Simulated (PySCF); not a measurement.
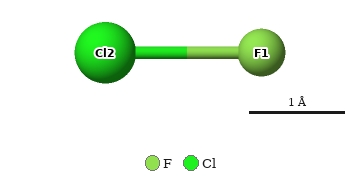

Fig. 1: The structure as given in the input (ball-and-stick view, seen on its broad side; atoms are numbered from 1 in the order of the input).

Core-level calculation of ClF

The run: core-level calculation of ClF, SMILES FCl. Method and program: delta-SCF UKS SCAN, pcX-2 on the ionised atom, pcseg-1 elsewhere, spin-free X2C (PySCF 2.14.0).

Figures and captions count atoms from 1; the log counts them from 0 in places.

**Input**
```
{"job": {"kind": "xps"}, "charge": 0, "multiplicity": 1}
F     -0.746622    -0.318726     0.105547
Cl     0.764177     0.289899    -0.117672
```

The first line tells a small driver script what to run in PySCF; the rest is the geometry in Å.

Launched with:
```bash
OMP_NUM_THREADS=1 python <driver script> task.json out
```

**Log**
```
ground state, core basis on atom 0 (F), 63 functions
  cycle   1  E = -561.32549639  |g| = 4.29e-01
  cycle   2  E = -561.20264878  |g| = 9.47e-01
  cycle   3  E = -561.35032867  |g| = 8.42e-02
  cycle   4  E = -561.35170014  |g| = 2.12e-02
  cycle   5  E = -561.35180777  |g| = 2.95e-03
  cycle   6  E = -561.35180760  |g| = 8.09e-04
  cycle   7  E = -561.35180880  |g| = 1.60e-04
  E(ground) = -561.34703007 Eh
hole in F 1s of atom 0
  cycle   1  E = -534.94215996  |g| = 2.58e+00
  cycle   2  E = -534.76348092  |g| = 2.21e+00
  cycle   3  E = -535.77582673  |g| = 4.11e-01
  cycle   4  E = -535.81823288  |g| = 1.69e-01
  cycle   5  E = -535.83290250  |g| = 2.50e-02
  cycle   6  E = -535.83323730  |g| = 7.41e-03
  cycle   7  E = -535.83325605  |g| = 1.05e-03
  cycle   8  E = -535.83325771  |g| = 3.41e-04
  E(ion) = -535.83351550 Eh   <S^2> = 0.7599   hole on atom = 1.000   binding energy = 694.258 eV
ground state, core basis on atom 1 (Cl), 74 functions
  cycle   1  E = -561.48607863  |g| = 4.91e-01
  cycle   2  E = -561.48356913  |g| = 1.48e-01
  cycle   3  E = -561.47316282  |g| = 2.78e-01
  cycle   4  E = -561.48695519  |g| = 1.83e-02
  cycle   5  E = -561.48702304  |g| = 3.94e-03
  cycle   6  E = -561.48702476  |g| = 4.25e-04
  E(ground) = -561.47358797 Eh
hole in Cl 1s of atom 1
  cycle   1  E = -456.19567474  |g| = 5.46e+00
  cycle   2  E = -456.34557596  |g| = 2.36e+00
  cycle   3  E = -456.30074002  |g| = 1.61e+00
  cycle   4  E = -457.31696421  |g| = 4.89e-01
  cycle   5  E = -457.39822032  |g| = 8.51e-02
  cycle   6  E = -457.40038352  |g| = 3.16e-02
  cycle   7  E = -457.40074388  |g| = 7.07e-03
  cycle   8  E = -457.40078888  |g| = 3.66e-03
  cycle   9  E = -457.40082127  |g| = 2.21e-03
  cycle  10  E = -457.40083836  |g| = 7.96e-04
  cycle  11  E = -457.40084054  |g| = 2.73e-04
  E(ion) = -457.39393211 Eh   <S^2> = 0.7609   hole on atom = 1.000   binding energy = 2832.152 eV
hole in Cl 2p of atom 1
  cycle   1  E = -553.33135696  |g| = 1.69e+00
  cycle   2  E = -553.04974202  |g| = 1.53e+00
  cycle   3  E = -553.36542314  |g| = 9.92e-01
  cycle   4  E = -553.75687646  |g| = 1.16e-01
  cycle   5  E = -553.75970075  |g| = 5.09e-02
  cycle   6  E = -553.76058914  |g| = 1.64e-02
  cycle   7  E = -553.76070849  |g| = 3.92e-03
  cycle   8  E = -553.76072671  |g| = 2.10e-03
  cycle   9  E = -553.76074229  |g| = 8.72e-04
  cycle  10  E = -553.76074249  |g| = 2.28e-04
  E(ion) = -553.75226516 Eh   <S^2> = 0.7620   hole on atom = 1.001   binding energy = 210.108 eV
  2p3/2 = 209.408 eV   2p1/2 = 211.071 eV
```

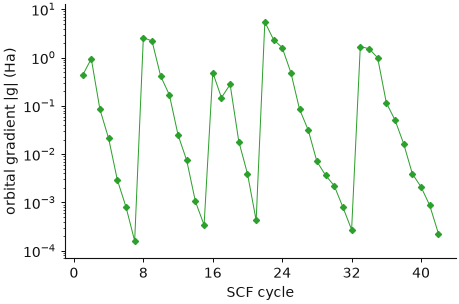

Fig. 2: Convergence of the self-consistent field: orbital gradient |g| against the SCF cycle. All cycles printed in the log are drawn one after another.

**Results in brief**

- outcome: converged
- hardware: 1 CPU thread, shared host
- wall time: 1.3 s
- peak memory: 0.26 GiB

Hardware: one thread of Intel Xeon 6975P-C. The machine was shared with other jobs.
